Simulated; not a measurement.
# Run report: AlNH₃F₂, geometry relaxation (part 1 of 2)

- system: AlNH₃F₂, multiplicity 2
- method: UHF/6-31G*

The input holds or restrains some coordinates. It belongs to a series of runs on one base structure; here: pulled along the bonds that form and break, towards end B. Figures and captions count atoms from 1; the log counts them from 0 in places.

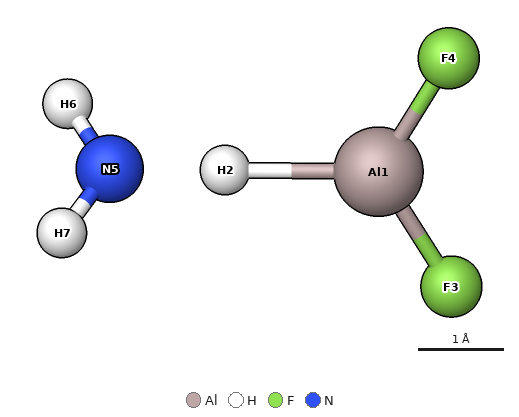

**Figure 1.** The structure as given in the input (ball-and-stick view, seen at a tilt; atoms are numbered from 1 in the order of the input). Sticks mark near contacts.

**Results in brief**

- outcome: converged under the restraints of the input
- total energy: −13527.6375 eV
- mean-field energy: −13527.6375 eV
- ⟨S²⟩: 0.751
- largest force (length of the vector) at the end, held atoms and coordinates included: 1.080 eV/Å
- hardware: 1 thread of Arm Neoverse V1, 24 GiB of memory available, shared host
- wall time: 31 s
- peak memory: 0.14 GiB

**The input**
```yaml
crystal:
  periodic: [false, false, false]
  atoms:
    - { symbol: Al, position_ang: [0.0, 0.0, 0.0] }
    - { symbol: H, position_ang: [0.0, 0.0, 1.81] }
    - { symbol: F, position_ang: [1.4635, 0.0, -0.845] }
    - { symbol: F, position_ang: [-1.4635, 0.0, -0.845] }
    - { symbol: "N", position_ang: [0.0, 0.0, 3.17] }
    - { symbol: H, position_ang: [-0.496, -0.7725, 3.7] }
    - { symbol: H, position_ang: [0.496, 0.7725, 3.7] }
magnetization:
  spin_polarized: true
  initial_magnetization: 1
basis:
  gaussian: { orbitals: "6-31G*" }
hamiltonian:
  xc: hf
relax:
  f_tol: 0.15
  max_steps: 25
  restrain:
    - { distance: [1, 4], at: 1.06, k: 30.0 }
    - { distance: [0, 1], at: 2.76, k: 30.0 }
```

Launch command:
```bash
dft run input.yaml --threads 1 --pin off --max-ram 2048MiB --backend cpu --events-out ev --progress --plain --runs-dir out
```

**Output**
```
The last accepted step is kept in [file] (removed where the run ends without a failure and the disk answers)
Engine: dft, aarch64-unknown-linux-gnu
Functional definition: HF
  exchange = exact_x
  correlation = 0
698 factors; integrals over basis functions are off by at most 4.8e-4 eV
mean field evaluation 1: about -13519.4292 eV, gradient 3.2e1 eV
mean field evaluation 2: about -13519.4588 eV, gradient 3.2e1 eV
mean field evaluation 4: about -13523.7162 eV, gradient 2.4e0 eV
mean field evaluation 8: about -13523.8334 eV, gradient 3.1e-1 eV
mean field evaluation 16: about -13512.5657 eV, gradient 2.7e1 eV
mean field evaluation 32: about -13523.6222 eV, gradient 1.3e0 eV
mean field evaluation 64: about -13522.2596 eV, gradient 2.1e1 eV
mean field -13523.83666363 eV, -496.9918306026 hartree, gradient 2.1e-5 eV, S^2 0.789156; 1 other end points of the search recorded, 0 dependent functions left out
the calculation of the forces begins
reference -13523.83666363 eV, -496.9918306026 hartree; 21, 20 occupied and 49, 50 virtual orbitals, 698 factors
relax step   1: F+E_penalty+E_count = -13523.83666363 eV  Δ(F+E_penalty+E_count) = +0.000e0 eV  max|allowed force component| = 2.982e0 eV/Å  E_restraint = 14.88750000 eV  max|allowed force component, restraints' pulls added| = 4.048e1 eV/Å  Δτ_max = 0.0000 Å  (154 SCF iters, accepted)
  distance H 1 - N 4 = 1.3600 Å
  distance Al 0 - H 1 = 1.8100 Å
these checks for a lower state are left out or cut short: starts, cluster_reference, orbital_swaps, neighbouring_geometries, increment
698 factors; integrals over basis functions are off by at most 4.0e-4 eV
mean field -13524.98100236 eV, -497.0338842755 hartree, gradient 1.4e-5 eV, S^2 0.757383; 1 other end points of the search recorded, 0 dependent functions left out
[... from here on the field's lines of each further geometry are left out, up to the last ...]
relax step   2: F+E_penalty+E_count = -13524.98100236 eV  Δ(F+E_penalty+E_count) = -1.144e0 eV  max|allowed force component| = 5.381e0 eV/Å  E_restraint = 5.84989652 eV  max|allowed force component, restraints' pulls added| = 2.701e1 eV/Å  Δτ_max = 0.1949 Å  (133 SCF iters, accepted)
relax step   3: F+E_penalty+E_count = -13525.59431958 eV  Δ(F+E_penalty+E_count) = -6.133e-1 eV  max|allowed force component| = 4.053e0 eV/Å  E_restraint = 1.44050236 eV  max|allowed force component, restraints' pulls added| = 7.258e0 eV/Å  Δτ_max = 0.1988 Å  (84 SCF iters, accepted)
relax step   4: F+E_penalty+E_count = -13525.79876532 eV  Δ(F+E_penalty+E_count) = -2.044e-1 eV  max|allowed force component| = 2.844e0 eV/Å  E_restraint = 0.01910000 eV  max|allowed force component, restraints' pulls added| = 1.857e0 eV/Å  Δτ_max = 0.1950 Å  (35 SCF iters, accepted)
relax step   5: F+E_penalty+E_count = -13525.96254851 eV  Δ(F+E_penalty+E_count) = -1.638e-1 eV  max|allowed force component| = 2.020e0 eV/Å  E_restraint = 0.02328139 eV  max|allowed force component, restraints' pulls added| = 8.391e-1 eV/Å  Δτ_max = 0.1459 Å  (33 SCF iters, accepted)
relax step   6: F+E_penalty+E_count = -13525.96785747 eV  Δ(F+E_penalty+E_count) = -5.309e-3 eV  max|allowed force component| = 2.098e0 eV/Å  E_restraint = 0.02450548 eV  max|allowed force component, restraints' pulls added| = 8.856e-1 eV/Å  Δτ_max = 0.0134 Å  (30 SCF iters, accepted)
relax step   7: F+E_penalty+E_count = -13526.09771611 eV  Δ(F+E_penalty+E_count) = -1.299e-1 eV  max|allowed force component| = 2.710e0 eV/Å  E_restraint = 0.00065315 eV  max|allowed force component, restraints' pulls added| = 2.438e0 eV/Å  Δτ_max = 0.1951 Å  (36 SCF iters, accepted)
relax step   8: F+E_penalty+E_count = -13526.29179731 eV  Δ(F+E_penalty+E_count) = -1.941e-1 eV  max|allowed force component| = 1.175e0 eV/Å  E_restraint = 0.01621485 eV  max|allowed force component, restraints' pulls added| = 2.558e-1 eV/Å  Δτ_max = 0.1864 Å  (32 SCF iters, accepted)
relax step   9: F+E_penalty+E_count = -13526.29546816 eV  Δ(F+E_penalty+E_count) = -3.671e-3 eV  max|allowed force component| = 1.149e0 eV/Å  E_restraint = 0.01691468 eV  max|allowed force component, restraints' pulls added| = 2.576e-1 eV/Å  Δτ_max = 0.0326 Å  (34 SCF iters, accepted)
relax step  10: F+E_penalty+E_count = -13526.28740337 eV  Δ(F+E_penalty+E_count) = +8.065e-3 eV  max|allowed force component| = 1.327e0 eV/Å  E_restraint = 0.01447265 eV  max|allowed force component, restraints' pulls added| = 6.746e-1 eV/Å  Δτ_max = 0.1957 Å  (35 SCF iters, rejected (line search))
relax step  11: F+E_penalty+E_count = -13526.30823901 eV  Δ(F+E_penalty+E_count) = -1.277e-2 eV  max|allowed force component| = 1.133e0 eV/Å  E_restraint = 0.01850181 eV  max|allowed force component, restraints' pulls added| = 1.066e-1 eV/Å  Δτ_max = 0.0954 Å  (34 SCF iters, accepted)
relax step  12: F+E_penalty+E_count = -13526.31491913 eV  Δ(F+E_penalty+E_count) = -6.680e-3 eV  max|allowed force component| = 1.265e0 eV/Å  E_restraint = 0.01466223 eV  max|allowed force component, restraints' pulls added| = 2.842e-1 eV/Å  Δτ_max = 0.0980 Å  (34 SCF iters, accepted)
relax step  13: F+E_penalty+E_count = -13526.32126027 eV  Δ(F+E_penalty+E_count) = -6.341e-3 eV  max|allowed force component| = 1.575e0 eV/Å  E_restraint = 0.00744685 eV  max|allowed force component, restraints' pulls added| = 8.228e-1 eV/Å  Δτ_max = 0.1498 Å  (34 SCF iters, accepted)
relax step  14: F+E_penalty+E_count = -13526.35515528 eV  Δ(F+E_penalty+E_count) = -3.390e-2 eV  max|allowed force component| = 1.724e0 eV/Å  E_restraint = 0.00182058 eV  max|allowed force component, restraints' pulls added| = 1.632e0 eV/Å  Δτ_max = 0.1915 Å  (34 SCF iters, accepted)
relax step  15: F+E_penalty+E_count = -13526.48183526 eV  Δ(F+E_penalty+E_count) = -1.267e-1 eV  max|allowed force component| = 2.086e0 eV/Å  E_restraint = 0.00396082 eV  max|allowed force component, restraints' pulls added| = 2.113e0 eV/Å  Δτ_max = 0.1954 Å  (33 SCF iters, accepted)
relax step  16: F+E_penalty+E_count = -13526.68522583 eV  Δ(F+E_penalty+E_count) = -2.034e-1 eV  max|allowed force component| = 1.785e0 eV/Å  E_restraint = 0.00375838 eV  max|allowed force component, restraints' pulls added| = 1.438e0 eV/Å  Δτ_max = 0.1953 Å  (33 SCF iters, accepted)
relax step  17: F+E_penalty+E_count = -13526.94151521 eV  Δ(F+E_penalty+E_count) = -2.563e-1 eV  max|allowed force component| = 1.644e0 eV/Å  E_restraint = 0.00298705 eV  max|allowed force component, restraints' pulls added| = 1.295e0 eV/Å  Δτ_max = 0.1971 Å  (34 SCF iters, accepted)
relax step  18: F+E_penalty+E_count = -13527.24942203 eV  Δ(F+E_penalty+E_count) = -3.079e-1 eV  max|allowed force component| = 1.478e0 eV/Å  E_restraint = 0.00462617 eV  max|allowed force component, restraints' pulls added| = 1.007e0 eV/Å  Δτ_max = 0.1951 Å  (33 SCF iters, accepted)
relax step  19: F+E_penalty+E_count = -13527.44658353 eV  Δ(F+E_penalty+E_count) = -1.972e-1 eV  max|allowed force component| = 1.386e0 eV/Å  E_restraint = 0.00373525 eV  max|allowed force component, restraints' pulls added| = 1.033e0 eV/Å  Δτ_max = 0.1926 Å  (33 SCF iters, accepted)
relax step  20: F+E_penalty+E_count = -13527.58231515 eV  Δ(F+E_penalty+E_count) = -1.357e-1 eV  max|allowed force component| = 1.220e0 eV/Å  E_restraint = 0.00682132 eV  max|allowed force component, restraints' pulls added| = 8.918e-1 eV/Å  Δτ_max = 0.1967 Å  (33 SCF iters, accepted)
relax step  21: F+E_penalty+E_count = -13527.62399853 eV  Δ(F+E_penalty+E_count) = -4.168e-2 eV  max|allowed force component| = 1.078e0 eV/Å  E_restraint = 0.01181368 eV  max|allowed force component, restraints' pulls added| = 5.827e-1 eV/Å  Δτ_max = 0.0919 Å  (34 SCF iters, accepted)
relax step  22: F+E_penalty+E_count = -13527.63562781 eV  Δ(F+E_penalty+E_count) = -1.163e-2 eV  max|allowed force component| = 9.388e-1 eV/Å  E_restraint = 0.01808484 eV  max|allowed force component, restraints' pulls added| = 4.259e-1 eV/Å  Δτ_max = 0.0606 Å  (34 SCF iters, accepted)
the calculation of the forces begins
reference -13527.63754344 eV, -497.1315103595 hartree; 21, 20 occupied and 49, 50 virtual orbitals, 698 factors
relax step  23: F+E_penalty+E_count = -13527.63754344 eV  Δ(F+E_penalty+E_count) = -1.916e-3 eV  max|allowed force component| = 7.462e-1 eV/Å  E_restraint = 0.01583535 eV  max|allowed force component, restraints' pulls added| = 3.209e-2 eV/Å  Δτ_max = 0.0127 Å  (29 SCF iters, accepted)
  distance H 1 - N 4 = 1.0277 Å
  distance Al 0 - H 1 = 2.7569 Å
698 factors; integrals over basis functions are off by at most 6.5e-4 eV
mean field evaluation 256: about -13527.6375 eV, gradient 2.2e-5 eV
```

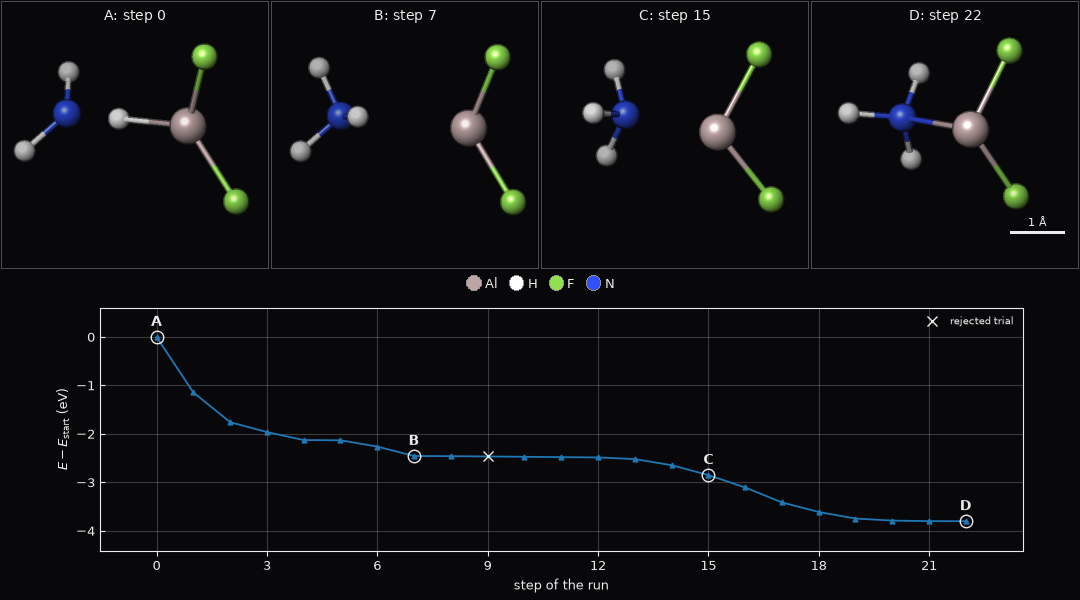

**Figure 2.** Frames of the restrained relaxation (ball-and-stick view, seen at a tilt) above the curves, on which the letters mark them (the first geometry is step 0 here and step 1 in the log).

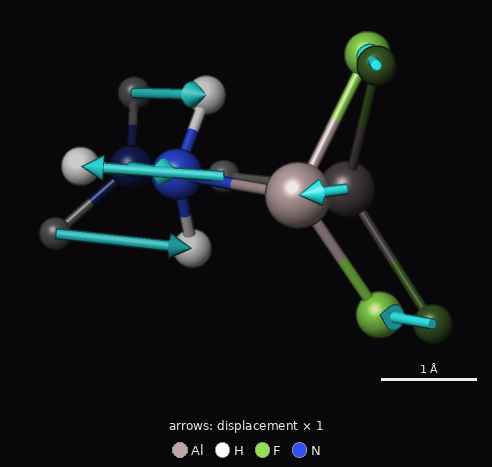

**Figure 3.** Start (faint) and end (solid) with the displacements as teal arrows, at true length (ball-and-stick view, seen at a tilt). The two geometries are laid on each other by the best rigid fit. The atom that moves furthest after the best rigid fit is H2 (1.51 Å). Largest moves by element: H 1.51 Å, F 1.10 Å, N 0.84 Å, Al 0.54 Å. Among the contacts that change: Al1–N5 3.170 → 2.101 Å, Al1–H2 1.810 → 2.757 Å, H2–N5 1.360 → 1.028 Å, N5–H6 1.060 → 1.007 Å. New bonds form: Al1–N5 (3.17 → 2.10 Å), H2–N5 (1.36 → 1.03 Å). Among the angles that change: H6–N5–H7 120.0° → 108.0°, F3–Al1–F4 120.0° → 113.5°. Over 22 geometry steps the energy falls by 3.801 eV. Largest force component: 3 eV/Å at the start, 0.75 eV/Å at the end. The line search rejected the trial step at point 9 (counted from 0) and went back. (Atoms are counted from 1 in the order of the input.)

```
mean field -13527.63754344 eV, -497.1315103595 hartree, gradient 2.2e-5 eV, S^2 0.751013; 1 other end points of the search recorded, 0 dependent functions left out
the calculation of the forces begins
reference -13527.63754344 eV, -497.1315103595 hartree; 21, 20 occupied and 49, 50 virtual orbitals, 698 factors
Total energy: -13527.63754344 eV, -497.1315103595 hartree
Atom 0 at    -0.077872     0.437227     0.255116 Å, force    -0.009782     0.028017     0.095369 eV/Å
Atom 1 at    -0.388418     0.923293     2.950985 Å, force     0.342864    -0.746205    -0.701544 eV/Å
Atom 2 at     1.476145    -0.114496     0.040570 Å, force     0.000211     0.001136     0.000639 eV/Å
Atom 3 at    -1.237167    -0.724724    -0.011766 Å, force     0.000929    -0.002010     0.001223 eV/Å
Atom 4 at    -0.051375     0.169889     2.338723 Å, force    -0.328495     0.693831     0.603295 eV/Å
Atom 5 at    -0.616953    -0.644711     2.514250 Å, force     0.005736     0.017292     0.005808 eV/Å
Atom 6 at     0.895640    -0.046478     2.602122 Å, force    -0.011464     0.007939    -0.004791 eV/Å
Dipole moment:    -0.080355     0.261941     1.193734 e Å
```

**Trajectory as extended XYZ (Å, eV, eV/Å), 23 frames, from step=1 to step=23**
```
7
Properties=species:S:1:pos:R:3:forces:R:3 step=1 energy=-13523.83666
Al    0.0000    0.0000    0.0000    0.0000   0.0000  -1.7674
H     0.0000    0.0000    1.8100    0.0000   0.0000   2.9818
F     1.4635    0.0000   -0.8450   -1.5977   0.0072   0.7658
F    -1.4635    0.0000   -0.8450    1.5977  -0.0072   0.7658
N     0.0000    0.0000    3.1700    0.0000   0.0000   0.6724
H    -0.4960   -0.7725    3.7000    1.2318   1.9397  -1.7092
H     0.4960    0.7725    3.7000   -1.2318  -1.9397  -1.7092
```
